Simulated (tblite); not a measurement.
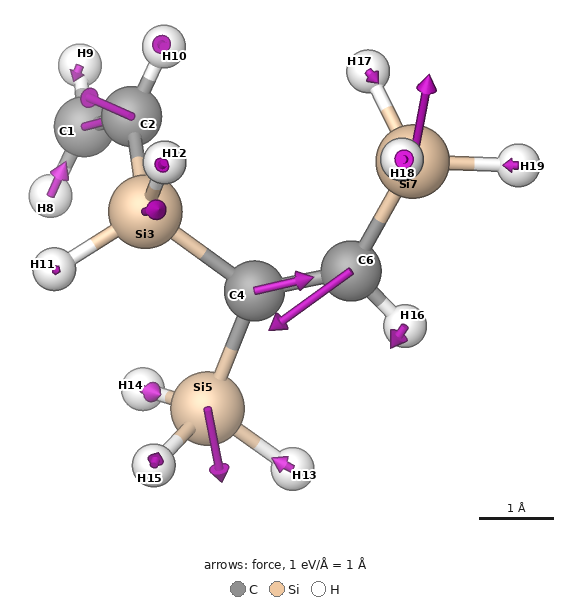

Starting geometry of C4H12Si3 with the computed forces as purple arrows. Style: ball-and-stick. Shown at a tilt.

The calculation used GFN2-xTB geometry optimisation, gas phase (tblite). 

Is this structure relaxed? If not, where do the atoms go?

Answer. It isn't relaxed: the largest force vector, on C atoms, is 1.47 eV/Å. The final displacements have little in common with the starting forces (cosine between the two patterns 0.12). H8 moves most after the best rigid fit: 0.86 Å. Largest moves by element: H 0.86 Å, C 0.37 Å, Si 0.22 Å. Among the contacts that change: C2–Si3 1.843 → 1.884 Å, C4–Si5 1.862 → 1.894 Å, Si3–H12 1.489 → 1.468 Å, C1–C2 1.343 → 1.323 Å. Bond angles that change, for instance: Si3–C4–Si5 107.7° → 116.3°, Si3–C4–C6 128.5° → 123.2°, Si7–C6–H16 110.3° → 114.3°. Among other motions, groups turn about C2–Si3 by about 20°. The energy falls by 0.239 eV in 133 geometry steps. The run took 2.9 s on 1 thread of Intel(R) Xeon(R) Processor @ 2.70GHz (shared host).
